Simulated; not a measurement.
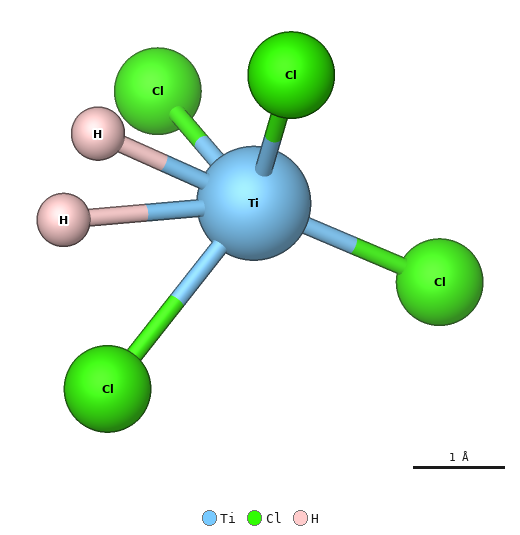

**Figure 1.** The input geometry (ball-and-stick view, seen at a tilt). Sticks mark near contacts.

# Geometry relaxation of TiH₂Cl₄

System: TiH₂Cl₄.
Method: RKS PBE/def2-SVP.

The input holds or restrains some coordinates. It belongs to a series of runs on one base structure; here: pulled along the bonds that form and break, towards end B.

**Input**
```yaml
crystal:
  periodic: [false, false, false]
  atoms:
    - { symbol: Ti, position_ang: [0.0, 0.0, 0.0] }
    - { symbol: Cl, position_ang: [0.0, 0.0, 2.72] }
    - { symbol: Cl, position_ang: [2.2349, 0.0, -0.7892] }
    - { symbol: Cl, position_ang: [-1.1163, 1.9339, -0.7892] }
    - { symbol: Cl, position_ang: [-1.1163, -1.9339, -0.7892] }
    - { symbol: H, position_ang: [-1.898, 0.0, 0.6306] }
    - { symbol: H, position_ang: [-1.5955, 0.0, 1.6317] }
basis:
  gaussian: { orbitals: def2-SVP }
hamiltonian:
  xc: pbe
relax:
  f_tol: 0.15
  max_steps: 25
  restrain:
    - { distance: [0, 5], at: 1.7, k: 30.0 }
    - { distance: [6, 1], at: 1.37, k: 30.0 }
    - { distance: [0, 1], at: 3.57, k: 30.0 }
    - { distance: [6, 5], at: 1.86, k: 30.0 }
```

Run on 2 threads of Intel Xeon @ 2.90GHz (Ice Lake), 32 GiB of memory available, shared host.

Run as:
```bash
dft run input.yaml --threads 2 --pin off --max-ram 3072MiB --backend cpu --events-out ev --progress --plain --runs-dir out
```

**What the program printed**
```
The last accepted step is kept in [file] (removed where the run ends without a failure and the disk answers)
Engine: dft, x86_64-unknown-linux-gnu
Functional definition: PBE
  parameter kappa = 0.804
  parameter beta = 0.06672455060314922
  exchange = pbe_x(kappa = kappa, mu = beta*pi^2/3)
  correlation = pbe_c(beta = beta)
1276 factors; their error is unknown
mean field evaluation 1: about -73195.3021 eV, gradient 2.9e1 eV
mean field evaluation 2: about -72751.7241 eV, gradient 4.0e2 eV
mean field evaluation 4: about -73129.1942 eV, gradient 2.0e2 eV
mean field evaluation 8: about -73197.6136 eV, gradient 1.9e-1 eV
mean field -73197.61405123 eV, -2689.9627012580 hartree, gradient 1.1e-5 eV, S^2 0.000000; 0 other end points of the search recorded, 0 dependent functions left out
the calculation of the forces begins
reference -73197.61415175 eV, -2689.9627049519 hartree; 46, 46 occupied and 67, 67 virtual orbitals, 1276 factors
relax step   1: F+E_penalty+E_count = -73197.61405123 eV  Δ(F+E_penalty+E_count) = +0.000e0 eV  max|allowed force component| = 2.721e0 eV/Å  E_restraint = 26.85763592 eV  max|allowed force component, restraints' pulls added| = 3.015e1 eV/Å  Δτ_max = 0.0000 Å  (55 SCF iters, accepted)
  distance Ti 0 - H 5 = 2.0000 Å
  distance H 6 - Cl 1 = 1.9313 Å
  distance Ti 0 - Cl 1 = 2.7200 Å
  distance H 6 - H 5 = 1.0458 Å
these checks for a lower state are left out or cut short: starts, cluster_reference, orbital_swaps, neighbouring_geometries, increment
1276 factors; their error is unknown
mean field evaluation 16: about -73197.0057 eV, gradient 2.5e0 eV
mean field -73196.97468010 eV, -2689.9392048021 hartree, gradient 1.1e-5 eV, S^2 0.000000; 0 other end points of the search recorded, 0 dependent functions left out
the calculation of the forces begins
reference -73196.97477942 eV, -2689.9392084523 hartree; 46, 46 occupied and 67, 67 virtual orbitals, 1276 factors
relax step   2: F+E_penalty+E_count = -73196.97468010 eV  Δ(F+E_penalty+E_count) = +6.394e-1 eV  max|allowed force component| = 1.979e0 eV/Å  E_restraint = 12.56004973 eV  max|allowed force component, restraints' pulls added| = 2.023e1 eV/Å  Δτ_max = 0.1949 Å  (48 SCF iters, accepted)
  distance Ti 0 - H 5 = 1.9230 Å
  distance H 6 - Cl 1 = 1.7380 Å
  distance Ti 0 - Cl 1 = 2.9532 Å
  distance H 6 - H 5 = 1.3387 Å
these checks for a lower state are left out or cut short: starts, cluster_reference, orbital_swaps, neighbouring_geometries, increment
1276 factors; their error is unknown
mean field evaluation 32: about -73196.8913 eV, gradient 1.6e-5 eV
mean field -73196.89129860 eV, -2689.9361405885 hartree, gradient 1.6e-5 eV, S^2 0.000000; 0 other end points of the search recorded, 0 dependent functions left out
the calculation of the forces begins
reference -73196.89139649 eV, -2689.9361441859 hartree; 46, 46 occupied and 67, 67 virtual orbitals, 1276 factors
relax step   3: F+E_penalty+E_count = -73196.89129860 eV  Δ(F+E_penalty+E_count) = +8.338e-2 eV  max|allowed force component| = 2.017e0 eV/Å  E_restraint = 3.87998987 eV  max|allowed force component, restraints' pulls added| = 1.064e1 eV/Å  Δτ_max = 0.1949 Å  (42 SCF iters, accepted)
  distance Ti 0 - H 5 = 1.8375 Å
  distance H 6 - Cl 1 = 1.5438 Å
  distance Ti 0 - Cl 1 = 3.1821 Å
  distance H 6 - H 5 = 1.6168 Å
these checks for a lower state are left out or cut short: starts, cluster_reference, orbital_swaps, neighbouring_geometries, increment
1276 factors; their error is unknown
mean field -73197.18864348 eV, -2689.9470678113 hartree, gradient 4.5e-6 eV, S^2 0.000000; 0 other end points of the search recorded, 0 dependent functions left out
the calculation of the forces begins
reference -73197.18873997 eV, -2689.9470713572 hartree; 46, 46 occupied and 67, 67 virtual orbitals, 1276 factors
relax step   4: F+E_penalty+E_count = -73197.18864348 eV  Δ(F+E_penalty+E_count) = -2.973e-1 eV  max|allowed force component| = 1.277e0 eV/Å  E_restraint = 0.26616100 eV  max|allowed force component, restraints' pulls added| = 2.827e0 eV/Å  Δτ_max = 0.1943 Å  (40 SCF iters, accepted)
  distance Ti 0 - H 5 = 1.7451 Å
  distance H 6 - Cl 1 = 1.3657 Å
  distance Ti 0 - Cl 1 = 3.4495 Å
  distance H 6 - H 5 = 1.8259 Å
these checks for a lower state are left out or cut short: starts, cluster_reference, orbital_swaps, neighbouring_geometries, increment
1276 factors; their error is unknown
mean field -73197.74806362 eV, -2689.9676261224 hartree, gradient 2.4e-5 eV, S^2 0.000000; 0 other end points of the search recorded, 0 dependent functions left out
the calculation of the forces begins
reference -73197.74816064 eV, -2689.9676296878 hartree; 46, 46 occupied and 67, 67 virtual orbitals, 1276 factors
relax step   5: F+E_penalty+E_count = -73197.74806362 eV  Δ(F+E_penalty+E_count) = -5.594e-1 eV  max|allowed force component| = 7.739e-1 eV/Å  E_restraint = 0.01836930 eV  max|allowed force component, restraints' pulls added| = 9.735e-1 eV/Å  Δτ_max = 0.1948 Å  (38 SCF iters, accepted)
  distance Ti 0 - H 5 = 1.7166 Å
  distance H 6 - Cl 1 = 1.3451 Å
  distance Ti 0 - Cl 1 = 3.5665 Å
  distance H 6 - H 5 = 1.8422 Å
these checks for a lower state are left out or cut short: starts, cluster_reference, orbital_swaps, neighbouring_geometries, increment
1276 factors; their error is unknown
mean field -73198.06018205 eV, -2689.9790962631 hartree, gradient 2.6e-5 eV, S^2 0.000000; 0 other end points of the search recorded, 0 dependent functions left out
the calculation of the forces begins
reference -73198.06027987 eV, -2689.9790998578 hartree; 46, 46 occupied and 67, 67 virtual orbitals, 1276 factors
relax step   6: F+E_penalty+E_count = -73198.06018205 eV  Δ(F+E_penalty+E_count) = -3.121e-1 eV  max|allowed force component| = 1.094e0 eV/Å  E_restraint = 0.00822933 eV  max|allowed force component, restraints' pulls added| = 7.931e-1 eV/Å  Δτ_max = 0.1949 Å  (38 SCF iters, accepted)
  distance Ti 0 - H 5 = 1.7068 Å
  distance H 6 - Cl 1 = 1.3556 Å
  distance Ti 0 - Cl 1 = 3.5720 Å
  distance H 6 - H 5 = 1.8429 Å
these checks for a lower state are left out or cut short: starts, cluster_reference, orbital_swaps, neighbouring_geometries, increment
1276 factors; their error is unknown
mean field evaluation 64: about -73198.2667 eV, gradient 7.8e-2 eV
mean field -73198.26669400 eV, -2689.9866854373 hartree, gradient 2.5e-5 eV, S^2 0.000000; 0 other end points of the search recorded, 0 dependent functions left out
the calculation of the forces begins
reference -73198.26679261 eV, -2689.9866890612 hartree; 46, 46 occupied and 67, 67 virtual orbitals, 1276 factors
relax step   7: F+E_penalty+E_count = -73198.26669400 eV  Δ(F+E_penalty+E_count) = -2.065e-1 eV  max|allowed force component| = 9.142e-1 eV/Å  E_restraint = 0.01270861 eV  max|allowed force component, restraints' pulls added| = 4.142e-1 eV/Å  Δτ_max = 0.1950 Å  (37 SCF iters, accepted)
  distance Ti 0 - H 5 = 1.7007 Å
  distance H 6 - Cl 1 = 1.3420 Å
  distance Ti 0 - Cl 1 = 3.5761 Å
  distance H 6 - H 5 = 1.8547 Å
these checks for a lower state are left out or cut short: starts, cluster_reference, orbital_swaps, neighbouring_geometries, increment
1276 factors; their error is unknown
mean field -73198.34485009 eV, -2689.9895576208 hartree, gradient 2.3e-5 eV, S^2 0.000000; 0 other end points of the search recorded, 0 dependent functions left out
the calculation of the forces begins
reference -73198.34494908 eV, -2689.9895612586 hartree; 46, 46 occupied and 67, 67 virtual orbitals, 1276 factors
relax step   8: F+E_penalty+E_count = -73198.34485009 eV  Δ(F+E_penalty+E_count) = -7.816e-2 eV  max|allowed force component| = 8.924e-1 eV/Å  E_restraint = 0.01567225 eV  max|allowed force component, restraints' pulls added| = 1.971e-1 eV/Å  Δτ_max = 0.1913 Å  (37 SCF iters, accepted)
  distance Ti 0 - H 5 = 1.6973 Å
  distance H 6 - Cl 1 = 1.3400 Å
  distance Ti 0 - Cl 1 = 3.5813 Å
  distance H 6 - H 5 = 1.8573 Å
these checks for a lower state are left out or cut short: starts, cluster_reference, orbital_swaps, neighbouring_geometries, increment
1276 factors; their error is unknown
mean field -73198.34680083 eV, -2689.9896293091 hartree, gradient 1.1e-5 eV, S^2 0.000000; 0 other end points of the search recorded, 0 dependent functions left out
the calculation of the forces begins
reference -73198.34689976 eV, -2689.9896329448 hartree; 46, 46 occupied and 67, 67 virtual orbitals, 1276 factors
relax step   9: F+E_penalty+E_count = -73198.34680083 eV  Δ(F+E_penalty+E_count) = -1.951e-3 eV  max|allowed force component| = 8.412e-1 eV/Å  E_restraint = 0.01613855 eV  max|allowed force component, restraints' pulls added| = 1.170e-1 eV/Å  Δτ_max = 0.0282 Å  (32 SCF iters, accepted)
  distance Ti 0 - H 5 = 1.6962 Å
  distance H 6 - Cl 1 = 1.3381 Å
  distance Ti 0 - Cl 1 = 3.5760 Å
  distance H 6 - H 5 = 1.8576 Å
1276 factors; their error is unknown
mean field evaluation 96: about -73198.4071 eV, gradient 2.6e-1 eV
```

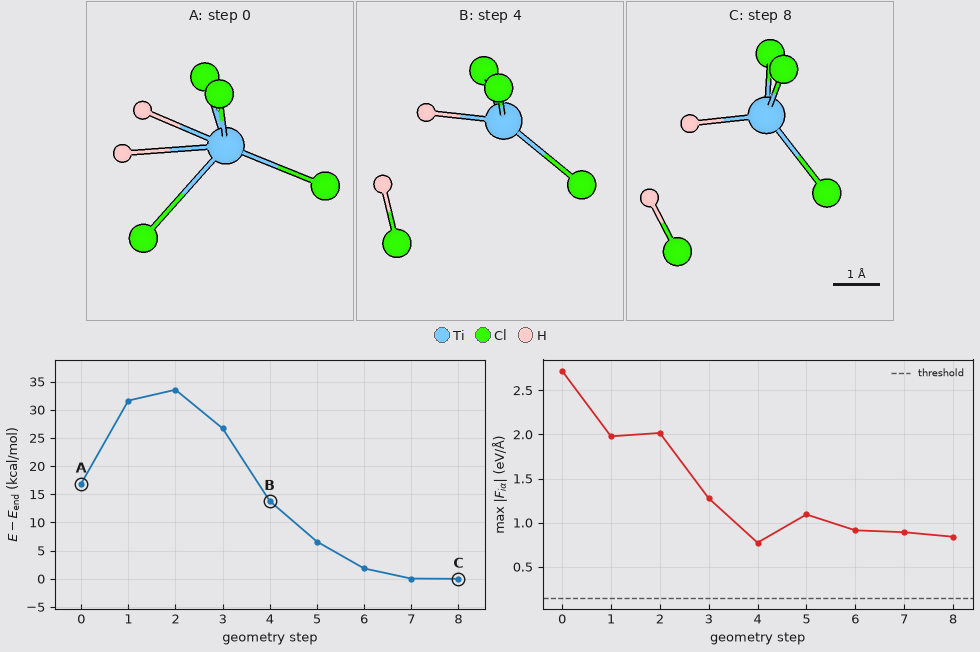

**Figure 2.** Frames of the restrained relaxation (ball-and-stick view, seen on its broad side) above the curves, on which the letters mark them (the first geometry is step 0 here and step 1 in the log).

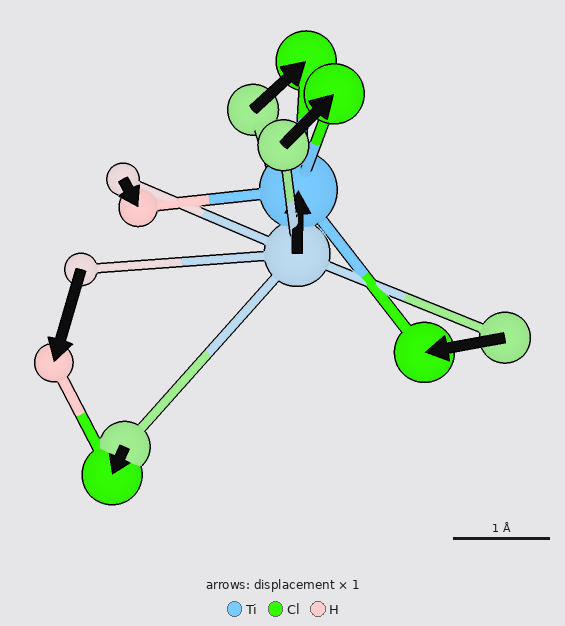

**Figure 3.** Start (faint) and end (solid) with the displacements as black arrows, at true length (ball-and-stick view, seen on its broad side). The two geometries are laid on each other by the best rigid fit. The largest move after the best rigid fit is that of H7, 1.02 Å. Largest moves by element: H 1.02 Å, Cl 0.86 Å, Ti 0.67 Å. Among the contacts that change: Ti1–H7 2.282 → 3.143 Å, Ti1–Cl2 2.720 → 3.576 Å, Cl2–H7 1.931 → 1.338 Å, Ti1–H6 2.000 → 1.696 Å. New bonds form: Cl2–H7 (1.93 → 1.34 Å). Bonds break: Ti1–Cl2 (2.72 → 3.58 Å). Among the angles that change: Cl3–Ti1–H6 178.9° → 121.9°, Cl4–Ti1–H6 70.0° → 99.3°, Cl3–Ti1–Cl4 109.5° → 111.7°. After 8 geometry steps the energy has fallen by 16.9 kcal/mol. Largest force component: 2.7 eV/Å at the start, 0.84 eV/Å at the end. (Atoms are counted from 1 in the order of the input.)

```
mean field -73198.34680083 eV, -2689.9896293091 hartree, gradient 1.1e-5 eV, S^2 0.000000; 1 other end points of the search recorded, 0 dependent functions left out
the calculation of the forces begins
reference -73198.34689976 eV, -2689.9896329448 hartree; 46, 46 occupied and 67, 67 virtual orbitals, 1276 factors
Total energy: -73198.34689976 eV, -2689.9896329448 hartree
Atom 0 at    -0.435870     0.000000    -0.508297 Å, force    -0.123532     0.000000    -0.075166 eV/Å
Atom 1 at     0.090225     0.000000     3.028815 Å, force    -0.829994    -0.000000    -0.154865 eV/Å
Atom 2 at     1.703774    -0.000000    -0.106266 Å, force     0.117047    -0.000000     0.020531 eV/Å
Atom 3 at    -1.053792     1.790531    -1.546088 Å, force    -0.021830     0.057533    -0.041200 eV/Å
Atom 4 at    -1.053792    -1.790531    -1.546088 Å, force    -0.021830    -0.057533    -0.041200 eV/Å
Atom 5 at    -1.582218     0.000000     0.741896 Å, force     0.038952     0.000000     0.055935 eV/Å
Atom 6 at    -1.159526    -0.000000     2.550729 Å, force     0.841187    -0.000000     0.235966 eV/Å
Dipole moment:    -0.161103    -0.000000    -0.048774 e Å
```

**Trajectory as extended XYZ (Å, eV, eV/Å), 9 frames, from step=1 to step=9**
```
7
Properties=species:S:1:pos:R:3:forces:R:3 step=1 energy=-73197.61405
Ti    0.0000    0.0000    0.0000   -1.2073   0.0000   0.5136
Cl    0.0000    0.0000    2.7200    0.2955   0.0000  -1.7585
Cl    2.2349    0.0000   -0.7892   -1.9326   0.0000   0.7236
Cl   -1.1163    1.9339   -0.7892    1.2472  -1.4859   0.3910
Cl   -1.1163   -1.9339   -0.7892    1.2472   1.4859   0.3910
H    -1.8980    0.0000    0.6306    0.5151   0.0000   2.4605
H    -1.5955    0.0000    1.6317   -0.1651   0.0000  -2.7212
7
Properties=species:S:1:pos:R:3:forces:R:3 step=2 energy=-73196.97468
Ti   -0.0614    0.0000   -0.1359   -1.2343   0.0000   0.6315
Cl   -0.0781    0.0000    2.8173   -0.8216   0.0000  -1.9217
Cl    2.2169    0.0000   -0.7838   -1.6655   0.0000   0.6301
Cl   -1.1087    1.9261   -0.7892    0.9650  -1.0237  -0.0333
Cl   -1.1087   -1.9261   -0.7892    0.9650   1.0237  -0.0333
H    -1.8732    0.0000    0.5083    0.8689   0.0000   1.9793
H    -1.4781    0.0000    1.7873    0.9225   0.0000  -1.2526
7
Properties=species:S:1:pos:R:3:forces:R:3 step=3 energy=-73196.89130
Ti   -0.1277    0.0000   -0.2722   -0.5966   0.0000   0.4502
Cl   -0.1586    0.0000    2.9098   -1.5194   0.0000  -2.0172
Cl    2.1962    0.0000   -0.7758   -1.4953   0.0000   0.6243
Cl   -1.0995    1.9192   -0.7961    0.5591  -0.3072  -0.4484
Cl   -1.0995   -1.9192   -0.7961    0.5591   0.3072  -0.4484
H    -1.8379    0.0000    0.3996    0.9238   0.0000   1.4286
H    -1.3641    0.0000    1.9455    1.5693   0.0000   0.4108
7
Properties=species:S:1:pos:R:3:forces:R:3 step=4 energy=-73197.18864
Ti   -0.1941    0.0000   -0.4360    0.2651   0.0000   0.1763
Cl   -0.2407    0.0000    3.0132   -0.6513   0.0000  -1.0228
Cl    2.1369    0.0000   -0.7469   -1.2774   0.0000   0.5841
Cl   -1.0867    1.9323   -0.8424    0.1391   0.2931  -0.6738
Cl   -1.0867   -1.9323   -0.8424    0.1391  -0.2931  -0.6738
H    -1.7503    0.0000    0.3538    0.7220   0.0000   1.2058
H    -1.2698    0.0000    2.1153    0.6635   0.0000   0.4042
7
Properties=species:S:1:pos:R:3:forces:R:3 step=5 energy=-73197.74806
Ti   -0.2418    0.0000   -0.5226   -0.5650   0.0000  -0.0639
Cl   -0.1836    0.0000    3.0434   -0.6198   0.0000  -0.6426
Cl    1.9883    0.0000   -0.6209   -0.3269   0.0000   0.4428
Cl   -1.0607    1.9662   -1.0206    0.1277  -0.2151  -0.4082
Cl   -1.0607   -1.9662   -1.0206    0.1277   0.2151  -0.4082
H    -1.6400    0.0000    0.4734    0.5551   0.0000   0.7739
H    -1.2929    0.0000    2.2827    0.7012   0.0000   0.3063
7
Properties=species:S:1:pos:R:3:forces:R:3 step=6 energy=-73198.06018
Ti   -0.3041    0.0000   -0.5498   -0.2447   0.0000   0.1355
Cl   -0.0860    0.0000    3.0155   -0.9993   0.0000  -0.5927
Cl    1.9108    0.0000   -0.4420   -0.3084   0.0000   0.2775
Cl   -1.0667    1.9325   -1.1888    0.0239  -0.1411  -0.3104
Cl   -1.0667   -1.9325   -1.1888    0.0239   0.1411  -0.3104
H    -1.5878    0.0000    0.5750    0.4110   0.0000   0.3849
H    -1.2907    0.0000    2.3937    1.0937   0.0000   0.4155
7
Properties=species:S:1:pos:R:3:forces:R:3 step=7 energy=-73198.26669
Ti   -0.3399    0.0000   -0.5419   -0.4154   0.0000  -0.0019
Cl   -0.0130    0.0000    3.0192   -0.8372   0.0000  -0.3281
Cl    1.8387    0.0000   -0.2687   -0.0914   0.0000   0.1352
Cl   -1.0929    1.8635   -1.3694    0.0859  -0.1671  -0.1216
Cl   -1.0929   -1.8635   -1.3694    0.0859   0.1671  -0.1216
H    -1.5458    0.0000    0.6573    0.2581   0.0000   0.1440
H    -1.2453    0.0000    2.4875    0.9142   0.0000   0.2940
7
Properties=species:S:1:pos:R:3:forces:R:3 step=8 energy=-73198.34485
Ti   -0.4186    0.0000   -0.5148   -0.1353   0.0000  -0.1422
Cl    0.0786    0.0000    3.0318   -0.8709   0.0000  -0.1826
Cl    1.7317    0.0000   -0.1101   -0.0462   0.0000  -0.0133
Cl   -1.0727    1.7947   -1.5408    0.0461  -0.0602   0.0259
Cl   -1.0727   -1.7947   -1.5408    0.0461   0.0602   0.0259
H    -1.5648    0.0000    0.7370    0.0679   0.0000   0.0268
H    -1.1727    0.0000    2.5525    0.8924   0.0000   0.2596
7
Properties=species:S:1:pos:R:3:forces:R:3 step=9 energy=-73198.34680
Ti   -0.4359    0.0000   -0.5083   -0.1235   0.0000  -0.0752
Cl    0.0902    0.0000    3.0288   -0.8300   0.0000  -0.1549
Cl    1.7038    0.0000   -0.1063    0.1170   0.0000   0.0205
Cl   -1.0538    1.7905   -1.5461   -0.0218   0.0575  -0.0412
Cl   -1.0538   -1.7905   -1.5461   -0.0218  -0.0575  -0.0412
H    -1.5822    0.0000    0.7419    0.0390   0.0000   0.0559
H    -1.1595    0.0000    2.5507    0.8412   0.0000   0.2360
```

**Summary**

```json
{"quantity": "outcome", "value": "converged under the restraints of the input"}
{"quantity": "total energy", "value": "−73198.3469 eV"}
{"quantity": "mean-field energy", "value": "−73198.3469 eV"}
{"quantity": "largest force (length of the vector) at the end, held atoms and coordinates included", "value": "0.874 eV/Å"}
{"quantity": "wall time", "value": "22 s (CPU time 42 s)"}
{"quantity": "peak memory", "value": "0.19 GiB"}
```
